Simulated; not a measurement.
# 1T-MgBr2 monolayer in a perpendicular field

What dipole does a perpendicular field induce in the 1T-MgBr2 monolayer, and does the gap follow? A positive field points along +c.

Main program and level: unnamed code; plane-wave DFT, PBE-D3(BJ), built-in PAW (set soft_1); PAW set soft_1.

## 1. The structure

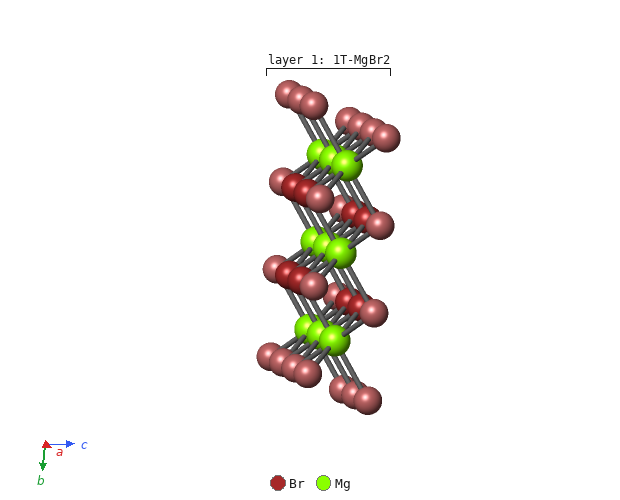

Start, viewed from the side, with the c axis across the page; bromine red, magnesium green. 2×2×1 cells are drawn. Some periodic images of atoms are drawn too.

The cell holds 3 atoms: 2 Br and 1 Mg. Cell: a = 3.880 Å, b = 3.880 Å, c = 35.976 Å, α = 90.0°, β = 90.0°, γ = 120.0°. Vacuum lies along c.

## 2. Relaxation

The starting cell is a guess, so the in-plane lattice and the atoms are relaxed first, with the slab cut off from its images along the normal.

Contents of input.yaml:

```yaml
crystal:
  lattice:
    - [3.88, 0.0, 0.0]
    - [-1.94, 3.3601785667, 0.0]
    - [0.0, 0.0, 35.9762123633]
  atoms:
    - { symbol: Br, position: [0.6666666667, 0.3333333333, 0.4655854216] }
    - { symbol: Mg, position: [0.0, 0.0, 0.5] }
    - { symbol: Br, position: [0.3333333333, 0.6666666667, 0.5344145784] }
  periodic: [true, true, false]
kpoints:
  mp_grid: { grid: [12, 12, 1] }
hamiltonian:
  xc: pbe
  dispersion: d3bj
  pseudopotentials: { kind: paw, paw: { folder: soft_1 } }
scf:
  occupations: { method: fermi_dirac, width: 0.05 }
  convergence: { dr2_threshold: 1.0e-09 }
relax:
  f_tol: 0.004
  max_steps: 90
  cell: {}
output:
  write_potential: true
  write_density: true
  volumetric_format: npy
```

On the command line:

```
dft run input.yaml --threads 2 --pin off --max-ram 3072MiB --backend cpu --events-out ev --progress --plain --runs-dir out
```

Numbers of over 12 decimals in the logs are rounded to 6 here.

Output:

```text
Warning: relax.cell: scf.convergence.dr2_threshold = 1e-9 eV is looser than the 1.92732847507e-10 eV advised for a relaxation that steers and ends on the stress (1e-10 eV for each atom of the cell: 3, times the square of relax.cell.stress_2d_tol = 0.05 N/m over 12.5 Å (the atoms' height at the walk's start and 5 Å past either face), 4.008e-2 GPa, over a crystal's default 0.05). What an SCF threshold leaves in a stress goes as its square root, and in the free energy as the threshold itself, and one threshold admits the most on a small cell: [figures from the program's tests cut] Set scf.convergence.dr2_threshold to 1.92732847507e-10 eV or tighter. [rest of the remark cut]
Engine: dft, aarch64-unknown-linux-gnu
Pseudopotentials: kind: paw
Pseudopotential: Br, paw, valence charge 7, recommended cutoff 420 eV (normal), soft_1/Br.paw
Pseudopotential: Mg, paw, valence charge 10, recommended cutoff 420 eV (normal), soft_1/Mg.paw
Functional definition: PBE
  parameter kappa = 0.804
  parameter beta = 0.066725
  exchange = pbe_x(kappa = kappa, mu = beta*pi^2/3)
  correlation = pbe_c(beta = beta)
Crystal: 3 atoms, lattice volume = 469.040 Å³
Basis set: ecut = 420 eV, 9289 PW (Γ), exchange–correlation on 54×54×486 points (8 copies of the dense FFT grid, shifted against one another)
Bands: 16, of which v1, the nominal top of the filled ones, is band 12 counted from 1 (11 counted from 0)
Symmetry: 12 space group operations
Space group: P-3m1 (ITA 164), of the structure as read, at distance tolerance 7.8e-5 Å
k-points: 19 of 144
Non-local potential: Br, projectors of the file, l = 0: 2, l = 1: 2, l = 2: 2
Non-local potential: Mg, projectors of the file, l = 0: 3, l = 1: 2, l = 2: 1
PAW form: soft (Blöchl's): semilocal exchange-correlation on the pseudo side does not see the compensation charge
PAW one-centre angular grid: Br, 110 points (default); XC on 64 Gauss nodes
PAW one-centre angular grid: Mg, 110 points (default); XC on 64 Gauss nodes
Initial density: superposition of atomic densities (neutral atoms: chi_scale 0, normalization atom)
Initial wavefunctions: pseudopotential atomic-orbital guess
Functional: x = pbe(κ = 0.804, μ = 0.219515), c = pbe(β = 0.066725)
SCF iter   1: F=—  HF=-7495.049485 eV  |F-HF|=—  |Δ(HF+E_count)|=         —  Δρ=1.01e-2  dr2=7.57e-1  ethr=3.10e-3  ⟨swp⟩=17.2  Hψ=3185  notcnv=0
preconditioner: auto → Resta (q_TF=auto, 1.662 Å⁻¹)  ε∞=1.3  [insulator: Δε(μ)=5.394 eV  Ē_g=12.406 eV  σ=0.050 eV  W_gap=1.00  n_scr=18 (ndim 8)  ℏωp=6.9 eV  f_vac=0.812  D(μ)=0.00/eV (n_scr^D=0)  ε∞_Penn≈1.3  vacuum switching on, ρ_ref=1.1e-2 e/Å³]
SCF iter   2: F=—  HF=-7494.834590 eV  |F-HF|=—  |Δ(HF+E_count)|=   2.15e-1  Δρ=3.98e-3  dr2=6.45e-2  ethr=3.10e-3  ⟨swp⟩=2.4  Hψ=666  notcnv=0
SCF iter   3: F=—  HF=-7494.836319 eV  |F-HF|=—  |Δ(HF+E_count)|=   1.73e-3  Δρ=1.37e-3  dr2=6.74e-3  ethr=2.69e-4  ⟨swp⟩=3.2  Hψ=581  notcnv=0
SCF iter   4: F=—  HF=-7494.838918 eV  |F-HF|=—  |Δ(HF+E_count)|=   2.60e-3  Δρ=1.85e-4  dr2=2.08e-4  ethr=2.81e-5  ⟨swp⟩=2.6  Hψ=648  notcnv=0
SCF iter   5: F=—  HF=-7494.838890 eV  |F-HF|=—  |Δ(HF+E_count)|=   2.82e-5  Δρ=6.68e-5  dr2=2.01e-5  ethr=8.65e-7  ⟨swp⟩=2.6  Hψ=524  notcnv=0
SCF iter   6: F=—  HF=-7494.838861 eV  |F-HF|=—  |Δ(HF+E_count)|=   2.95e-5  Δρ=1.81e-5  dr2=3.04e-6  ethr=8.37e-8  ⟨swp⟩=3.1  Hψ=583  notcnv=0
SCF iter   7: F=—  HF=-7494.838859 eV  |F-HF|=—  |Δ(HF+E_count)|=   1.87e-6  Δρ=2.43e-6  dr2=2.87e-8  ethr=1.27e-8  ⟨swp⟩=2.4  Hψ=466  notcnv=0
SCF iter   8: F=—  HF=-7494.838939 eV  |F-HF|=—  |Δ(HF+E_count)|=   8.04e-5  Δρ=6.59e-7  dr2=2.39e-9  ethr=1.19e-10  ⟨swp⟩=3.6  Hψ=707  notcnv=0
SCF iter   9: F=-7494.838939 eV  HF=-7494.838939 eV  |F-HF|=9.64e-11  |Δ(HF+E_count)|=   1.37e-9  Δρ=7.13e-8  dr2=2.03e-11  ethr=4.17e-12  ⟨swp⟩=11.2  Hψ=2155  notcnv=0
SCF 1 converged in 9 iterations: F = -7494.838939 eV  dr2 = 2.03e-11
  greatest PAW one-centre occupation: 1.000 electrons in one spin orbital (limit 2), on the Mg atom at site 1 (counted from 0), in its partial waves of l = 0
relax step   1: F+E_penalty+E_count = -7494.83893901 eV  Δ(F+E_penalty+E_count) = +0.000e0 eV  max|allowed force component| = 1.823e0 eV/Å  Δτ_max = 0.0000 Å  P = +3.297 N/m  Ω = 469.040 Å³  fix = [c, alpha, beta]  reactions: c +0.000 N/m  (9 SCF iters, accepted)
Crystal: 3 atoms, lattice volume = 470.027 Å³
Basis set: ecut = 420 eV, 9313 PW (Γ), exchange–correlation on 54×54×486 points (8 copies of the dense FFT grid, shifted against one another)
Initial density: handed on by an earlier stage of this run
Initial wavefunctions: those handed on with the density
iter 1 solved again at ethr=2.74e-4 eV; its pass at ethr=3.10e-3 eV (dr2=6.58e-2 eV) is discarded
SCF iter   1: F=—  HF=-7495.273582 eV  |F-HF|=—  |Δ(HF+E_count)|=         —  Δρ=2.47e-3  dr2=5.77e-2  ethr=2.74e-4  ⟨swp⟩=2.2  Hψ=2787  notcnv=0
preconditioner: auto → Resta (q_TF=auto, 1.662 Å⁻¹)  ε∞=1.3  [insulator: Δε(μ)=5.006 eV  Ē_g=11.660 eV  σ=0.050 eV  W_gap=1.00  n_scr=18 (ndim 8)  ℏωp=6.9 eV  f_vac=0.806  D(μ)=0.00/eV (n_scr^D=0)  ε∞_Penn≈1.3  vacuum switching on, ρ_ref=9.9e-3 e/Å³]
SCF iter   2: F=—  HF=-7495.258896 eV  |F-HF|=—  |Δ(HF+E_count)|=   1.47e-2  Δρ=1.07e-3  dr2=5.41e-3  ethr=2.40e-4  ⟨swp⟩=3.1  Hψ=529  notcnv=0
SCF iter   3: F=—  HF=-7495.258113 eV  |F-HF|=—  |Δ(HF+E_count)|=   7.84e-4  Δρ=5.08e-4  dr2=1.01e-3  ethr=2.25e-5  ⟨swp⟩=2.2  Hψ=458  notcnv=0
SCF iter   4: F=—  HF=-7495.258107 eV  |F-HF|=—  |Δ(HF+E_count)|=   5.53e-6  Δρ=5.82e-5  dr2=1.49e-5  ethr=4.22e-6  ⟨swp⟩=2.6  Hψ=486  notcnv=0
SCF iter   5: F=—  HF=-7495.258079 eV  |F-HF|=—  |Δ(HF+E_count)|=   2.78e-5  Δρ=9.87e-6  dr2=6.89e-7  ethr=6.22e-8  ⟨swp⟩=3.4  Hψ=613  notcnv=0
SCF iter   6: F=—  HF=-7495.258158 eV  |F-HF|=—  |Δ(HF+E_count)|=   7.86e-5  Δρ=2.83e-6  dr2=2.99e-8  ethr=2.87e-9  ⟨swp⟩=2.8  Hψ=559  notcnv=0
SCF iter   7: F=-7495.258158 eV  HF=-7495.258158 eV  |F-HF|=8.46e-10  |Δ(HF+E_count)|=   2.33e-8  Δρ=4.09e-7  dr2=7.18e-10  ethr=4.17e-12  ⟨swp⟩=10.3  Hψ=2593  notcnv=0
SCF 2 converged in 7 iterations: F = -7495.258158 eV  dr2 = 7.18e-10
relax step   2: F+E_penalty+E_count = -7495.25815792 eV  Δ(F+E_penalty+E_count) = -4.192e-1 eV  max|allowed force component| = 3.789e-1 eV/Å  Δτ_max = 0.1949 Å  P = +0.007 N/m  Ω = 470.027 Å³  energy of the carried Pulay correction = -8.387e-6 eV  fix = [c, alpha, beta]  reactions: c +0.000 N/m  (7 SCF iters, accepted)
Crystal: 3 atoms, lattice volume = 469.086 Å³
iter 1 solved again at ethr=4.42e-5 eV; its pass at ethr=3.10e-3 eV (dr2=1.06e-2 eV) is discarded
SCF iter   1: F=—  HF=-7495.284736 eV  |F-HF|=—  |Δ(HF+E_count)|=         —  Δρ=9.97e-4  dr2=1.10e-2  ethr=4.42e-5  ⟨swp⟩=2.1  Hψ=2446  notcnv=0
preconditioner: auto → Resta (q_TF=auto, 1.662 Å⁻¹)  ε∞=1.4  [insulator: Δε(μ)=4.793 eV  Ē_g=11.512 eV  σ=0.050 eV  W_gap=1.00  n_scr=18 (ndim 8)  ℏωp=6.9 eV  f_vac=0.803  D(μ)=0.00/eV (n_scr^D=0)  ε∞_Penn≈1.4  vacuum switching on, ρ_ref=9.6e-3 e/Å³]
SCF iter   2: F=—  HF=-7495.281931 eV  |F-HF|=—  |Δ(HF+E_count)|=   2.80e-3  Δρ=4.34e-4  dr2=1.16e-3  ethr=4.42e-5  ⟨swp⟩=2.3  Hψ=499  notcnv=0
SCF iter   3: F=—  HF=-7495.281664 eV  |F-HF|=—  |Δ(HF+E_count)|=   2.67e-4  Δρ=2.11e-4  dr2=2.27e-4  ethr=4.82e-6  ⟨swp⟩=2.9  Hψ=488  notcnv=0
SCF iter   4: F=—  HF=-7495.281649 eV  |F-HF|=—  |Δ(HF+E_count)|=   1.48e-5  Δρ=6.96e-5  dr2=2.19e-5  ethr=9.45e-7  ⟨swp⟩=2.7  Hψ=456  notcnv=0
SCF iter   5: F=—  HF=-7495.281626 eV  |F-HF|=—  |Δ(HF+E_count)|=   2.30e-5  Δρ=1.56e-5  dr2=1.50e-6  ethr=9.12e-8  ⟨swp⟩=2.2  Hψ=439  notcnv=0
SCF iter   6: F=—  HF=-7495.281703 eV  |F-HF|=—  |Δ(HF+E_count)|=   7.73e-5  Δρ=2.77e-6  dr2=4.40e-8  ethr=6.26e-9  ⟨swp⟩=2.9  Hψ=617  notcnv=0
SCF iter   7: F=-7495.281703 eV  HF=-7495.281703 eV  |F-HF|=3.75e-10  |Δ(HF+E_count)|=   7.96e-9  Δρ=2.82e-7  dr2=2.90e-10  ethr=4.17e-12  ⟨swp⟩=10.7  Hψ=2558  notcnv=0
SCF 3 converged in 7 iterations: F = -7495.281703 eV  dr2 = 2.90e-10
  Residual-converged pass: ⟨swp⟩=1.1  Hψ=383  notcnv=0  max |occ|·‖R‖ = 6.9e-9 eV (tolerance 1.0e-8 eV)  dr2=2.90e-10  dr2_onsite=5.71e-11  max |Δocc| = 0.0e0
relax step   3: F+E_penalty+E_count = -7495.28170308 eV  Δ(F+E_penalty+E_count) = -2.355e-2 eV  max|allowed force component| = 6.616e-2 eV/Å  Δτ_max = 0.0751 Å  P = -0.750 N/m  Ω = 469.086 Å³  energy of the carried Pulay correction = -3.927e-7 eV  fix = [c, alpha, beta]  reactions: c -0.000 N/m  (7 SCF iters, accepted)
[...]
relax step   4: F+E_penalty+E_count = -7495.28716504 eV  Δ(F+E_penalty+E_count) = -5.462e-3 eV  max|allowed force component| = 9.781e-3 eV/Å  Δτ_max = 0.0022 Å  P = -0.425 N/m  Ω = 463.948 Å³  energy of the carried Pulay correction = +4.355e-5 eV  fix = [c, alpha, beta]  reactions: c -0.000 N/m  (6 SCF iters, accepted)
[...]
relax step   5: F+E_penalty+E_count = -7495.29027521 eV  Δ(F+E_penalty+E_count) = -3.110e-3 eV  max|allowed force component| = 1.160e-2 eV/Å  Δτ_max = 0.0090 Å  P = +0.020 N/m  Ω = 455.505 Å³  energy of the carried Pulay correction = +1.168e-4 eV  fix = [c, alpha, beta]  reactions: c +0.000 N/m  (6 SCF iters, accepted)
[...]
relax step   6: F+E_penalty+E_count = -7495.29029696 eV  Δ(F+E_penalty+E_count) = -2.176e-5 eV  max|allowed force component| = 1.565e-3 eV/Å  Δτ_max = 0.0016 Å  P = +0.002 N/m  Ω = 455.513 Å³  energy of the carried Pulay correction = +1.167e-4 eV  fix = [c, alpha, beta]  reactions: c +0.000 N/m  (5 SCF iters, accepted)
Initial wavefunctions: pseudopotential atomic-orbital guess (no wavefunctions were taken with the density)
iter 1 solved again at ethr=1.64e-6 eV; its pass at ethr=3.10e-3 eV (dr2=3.95e-4 eV) is discarded
SCF iter   1: F=—  HF=-7495.290141 eV  |F-HF|=—  |Δ(HF+E_count)|=         —  Δρ=6.02e-6  dr2=2.04e-8  ethr=1.64e-6  ⟨swp⟩=4.2  Hψ=4217  notcnv=0
eigensolver tolerance schedule: the retry pair's looser diagonalisation over-reported the residual by 19317.66 of it (diagonalisation noise at an unbounded share of the residual, at the tolerance the schedule requests for it); recorded, not acted on — ethr = c·dr2/N_el stays at c = 1.0e-1
preconditioner: auto → Resta (q_TF=auto, 1.670 Å⁻¹)  ε∞=1.4  [insulator: Δε(μ)=4.847 eV  Ē_g=11.599 eV  σ=0.050 eV  W_gap=1.00  n_scr=18 (ndim 8)  ℏωp=7.0 eV  f_vac=0.803  D(μ)=0.00/eV (n_scr^D=0)  ε∞_Penn≈1.4  vacuum switching on, ρ_ref=9.8e-3 e/Å³]
SCF iter   2: F=—  HF=-7495.290191 eV  |F-HF|=—  |Δ(HF+E_count)|=   5.04e-5  Δρ=3.37e-6  dr2=9.54e-9  ethr=8.51e-11  ⟨swp⟩=5.9  Hψ=1144  notcnv=0
SCF iter   3: F=—  HF=-7495.290191 eV  |F-HF|=—  |Δ(HF+E_count)|=   2.70e-8  Δρ=1.02e-6  dr2=2.01e-9  ethr=3.98e-11  ⟨swp⟩=2.0  Hψ=532  notcnv=0
SCF iter   4: F=-7495.290191 eV  HF=-7495.290191 eV  |F-HF|=2.56e-10  |Δ(HF+E_count)|=   3.97e-9  Δρ=3.39e-7  dr2=2.03e-10  ethr=4.17e-12  ⟨swp⟩=17.9  Hψ=2738  notcnv=0
SCF 7 converged in 4 iterations: F = -7495.290191 eV  dr2 = 2.03e-10
relax step   7: F+E_penalty+E_count = -7495.29019105 eV  Δ(F+E_penalty+E_count) = +1.059e-4 eV  max|allowed force component| = 1.601e-3 eV/Å  Δτ_max = 0.0000 Å  P = +0.002 N/m  Ω = 455.513 Å³  fix = [c, alpha, beta]  reactions: c +0.000 N/m  stress off target by 1.77e-3 N/m on what of the cell is left free  SCF on the basis re-selected at this cell (its energy is not comparable with the rows above)  (4 SCF iters)
basis re-selected at this cell: Δ(F+E_penalty+E_count) = +1.059e-4 eV, ΔP = -0.000 N/m vs the last step (what re-selecting the basis moved, of the pressure what is left beyond the Pulay correction that the steps carried, after the strain that the cell walked since its last selection, with what the two solves' SCF thresholds leave and, on support functions, any second-order correction that the steps lacked; it is no m [...]
SCF converged after 4 iterations
Free energy (F): -7495.290191 eV
Harris-Foulkes:  -7495.290191 eV  (|F-HF|=2.56e-10)
Internal energy: -7495.290191 eV  (E = F + TS)
E sigma→0 (E₀):  -7495.290191 eV
Fermi energy:    -4.856045 eV
--- Per-component energies (eV) ---
  E_band       = -639.201442
  E_kinetic    = 335.030181
  E_local      = -33147.490174  (includes V_loc(G=0)·N_el)
  E_nonlocal   = 298.003827
  E_hartree    = 16091.862536
  E_xc         = -421.351273
  E_vxc        = -253.249946  (∫ρ·V_xc dr)
  E_paw        = -4929.001026  (= ΣΔE_a)
  E_vpaw       = -55.220810  (= ΣTr[D̂ρ^β])
  E_aug_tail   = -0.000168  (compensation charges beyond the density's cutoff)
  E_ewald      = 14278.243145
  E_disp       = -0.587238  (pairwise vdW)
  E_smearing   = -0.000000  (= −TS)
  E_closure    = 0.000000  (closes the sum)
  Σ components = -7495.290191   (vs F -7495.290191, Δ=0.00e0)
--- Forces (eV/Å), atoms counted from 1 ---
  atom   1  Br    -0.00000000     0.00000000    -0.00160118
  atom   2  Mg    -0.00000000     0.00000000     0.00000000
  atom   3  Br     0.00000000    -0.00000000     0.00160118
  max |Σ_I F_I| component: 2.17e-19 eV/Å
--- 2D stress c σ (N/m, compression-positive) ---
        0.001773       0.000000       0.000000
        0.000000       0.001773       0.000000
        0.000000       0.000000       0.000000
  P = ½ c Tr σ = 0.0018 N/m
--- Band table (eV; the first three rows and the last of 19) ---
  k-point 0: bands = [... 8 lower, -7.6440, -7.6440, -7.3303, -7.3303, -2.4829, -1.2665 (-1.2665°), -0.3093, -0.1591]
  k-point 1: bands = [... 8 lower, -7.7169, -7.7130, -7.5497, -7.3518, -2.2106, -0.9863 (-0.9863°), -0.2271, -0.0854]
  k-point 2: bands = [... 8 lower, -8.0576, -7.8800, -7.7220, -7.4235, -1.6243, -0.5095 (-0.5096°), -0.0323, 0.1485]
  k-point 18: bands = [... 8 lower, -9.6799, -9.0813, -7.9964, -7.9964, -0.9530, 0.7607, 0.7607, 2.2512]
  ° read free of the cell's end (the report's vacuum.weakly_bound_levels)
--- Relaxed structure (6 steps of the walk, 6 accepted, 1 SCFs on fresh bases) ---
  F+E_penalty+E_count = -7495.29019105 eV   max|allowed force component| = 1.601e-3 eV/Å   (the final SCF, on the basis selected at the relaxed cell)
  cell:  # Å, volume = 455.5134 Å³
    - [3.823645, 0, 0]
    - [-1.911822, 3.311374, 0]
    - [0, 0, 35.9762123633]
  atoms:
    - { symbol: Br, position: [0.666667, 0.333333, 0.457845] }
    - { symbol: Mg, position: [0, 0, 0.5] }
    - { symbol: Br, position: [0.333333, 0.666667, 0.542155] }
```

Run time: 23 s. Hardware: 2 threads of Arm Neoverse V2, shared host; peak memory 0.65 GiB.

Relaxation path:

```
step  energy less that of the first step (eV)  largest force component (eV/Å)  volume (Å³)
   1                                   0.0000                          1.8234       469.04
   2                                  -0.4192                          0.3789       470.03
   3                                  -0.4428                          0.0662       469.09
   4                                  -0.4482                          0.0098       463.95
   5                                  -0.4513                          0.0116       455.50
   6                                  -0.4514                          0.0016       455.51
  7*                                  -0.4513                          0.0016       455.51
```

Relaxation steps marked * repeat the geometry before them on a plane-wave basis chosen anew for their cell, so energy and pressure can jump there.

Forces are held to the 12 operations that the run works with; a distortion that breaks them can't arise in this run.

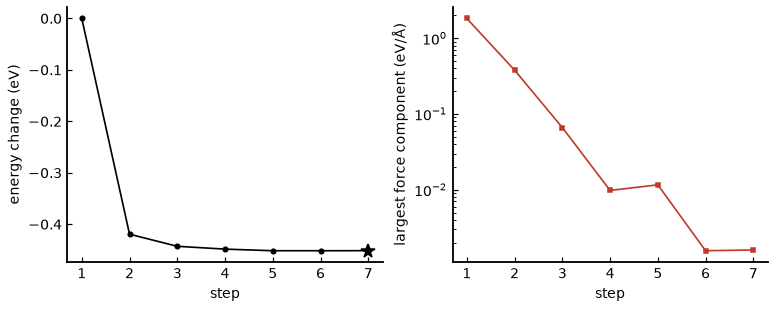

Energy and largest force along the relaxation. Stars mark steps on a basis chosen anew.

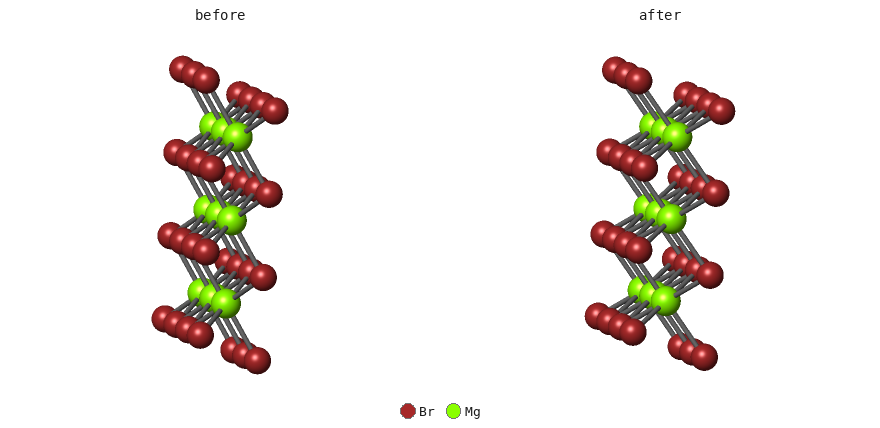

Before and after, at one scale.

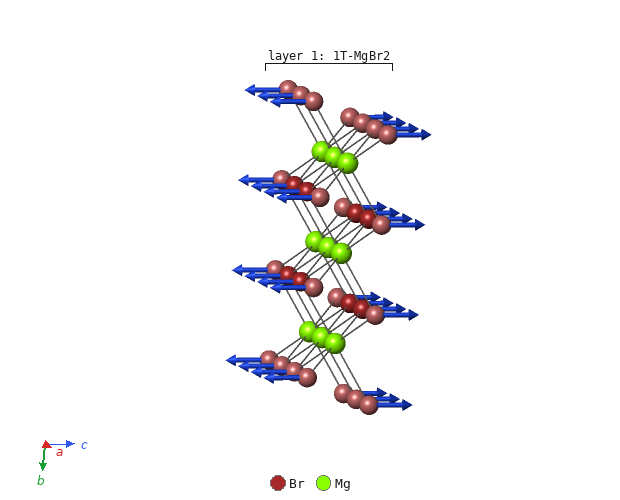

Displacements in the relaxation, exaggerated, measured against the changing cell; the longest in the cell stands for 0.28 Å. 2×2×1 cells are drawn. Some periodic images of atoms are drawn too.

```csv
cell as run,before,after,change
a (Å),3.880,3.824,-1.5 %
b (Å),3.880,3.824,-1.5 %
```

The atoms that moved most (Å, along periodic axes as changes of fractional coordinates times the final cell, across vacuum about the mean position):

```
atom     dx     dy      dz  length
 Br1  0.000  0.000  -0.278   0.278
 Br3  0.000  0.000   0.278   0.278
```

Final coordinates:

```xyz
3
Lattice="3.8236 0.0000 0.0000 -1.9118 3.3114 0.0000 0.0000 0.0000 35.9762" Properties=species:S:1:pos:R:3
Br    1.9118    1.1038   16.4715
Mg    0.0000    0.0000   17.9881
Br    0.0000    2.2076   19.5047
```

Numbers from this step:

```
gap on the k-mesh : 4.847 eV
```

The lattice constant a goes from 3.880 to 3.824 Å.

[end of part 1 of 2]

[Logs are printed without paths, hosts, clocks, repeated set-up lines and the standing remarks that a program may print on its own settings, such as how far it seeks lower states.]

[Hosts, paths, dates, database ids (printed as entryN), source tags and the programs' standing remarks are cut or masked in the printed files.]

[Maps of the electrostatic potential energy from the program leave out the sawtooth potential of an applied field or a dipole correction, so their vacuum need not be flat; planar profiles and work functions include it.]
